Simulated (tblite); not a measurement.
# C$_{2}$H$_{4}$Al (charge +1): frequency calculation

- system: C$_{2}$H$_{4}$Al, charge +1, multiplicity 3
- method: GFN2-xTB harmonic vibrations, gas phase (tblite 0.8.0)

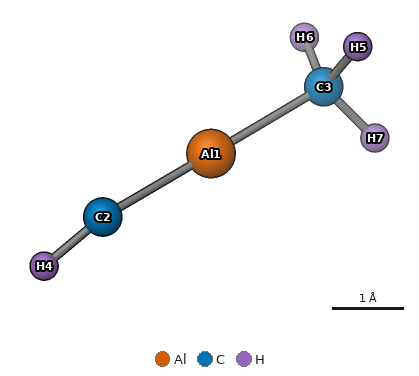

*The structure as given in the input (ball-and-stick view, seen at an oblique angle; atoms are numbered from 1 in the order of the input). Sticks mark near contacts.*

Bond lengths as drawn: Al–C 1.89 to 1.96 Å and C–H 1.09 to 1.10 Å.

Input file
```
{"job": {"kind": "ir", "xc": "GFN2-xTB", "basis": "xTB"}, "charge": 1, "multiplicity": 3}
Al     0.642941    -0.672373     0.083430
C      0.720397     0.395109    -1.472838
C      0.574536    -1.799290     1.689111
H      0.525762     1.288134    -2.065320
H      1.208150    -2.694957     1.588262
H     -0.462308    -2.125381     1.874111
H      0.923849    -1.220720     2.560362
```

The first line tells a small driver script what to run in tblite; the rest is the geometry in Å.

Machine: 1 CPU thread, shared host.

Launched with:
```bash
OMP_NUM_THREADS=1 python <driver script> task.json out
```

Log
```
mode    cm-1     km/mol
  1      52.9     97.03
  2     217.8     66.74
  3     252.4      2.56
  4     278.0     57.58
  5     576.7      0.63
  6     622.2     58.16
  7     628.0     61.35
  8     869.0     29.40
  9    1188.1      3.78
 10    1297.9     32.45
 11    1310.2     29.19
 12    2862.0     52.51
 13    2864.0     35.52
 14    2875.8     38.75
 15    2952.9    100.33
ZPE 112.735  H(298)-E 130.161  G(298)-E 39.358 kJ/mol  S 304.56 J/(mol K)
```

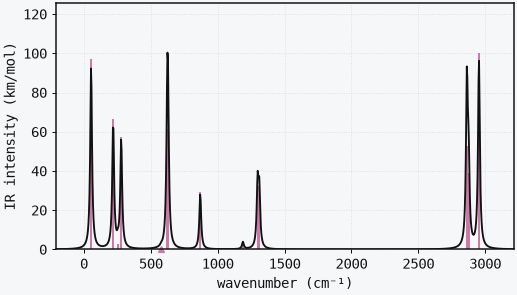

*Harmonic infrared spectrum, unscaled: sticks (degenerate modes added up, dark ones marked on the axis) with a Lorentzian envelope of 16 cm⁻¹ full width, scaled to the tallest stick.*

15 modes from 53 to 2953 cm⁻¹, none imaginary. The strongest line is at 2953 cm⁻¹ (100 km/mol). All modes, in cm⁻¹ (km/mol): 53 (97), 218 (67), 252 (2.6), 278 (58), 577 (0.6), 622 (58), 628 (61), 869 (29), 1188 (3.8), 1298 (32), 1310 (29), 2862 (53), 2864 (36), 2876 (39), 2953 (100).

Summary

| quantity | value |
| --- | --- |
| outcome | converged |
| total energy | −183.7199 eV |
| zero-point energy | 26.9440 kcal/mol |
| peak memory | 0.35 GiB |

The GFN2-xTB harmonic vibrations run behind this (7 atoms in its input) took 0.1 s of wall time on one thread of Arm Neoverse V2. The machine was shared with other jobs, which can slow a run.
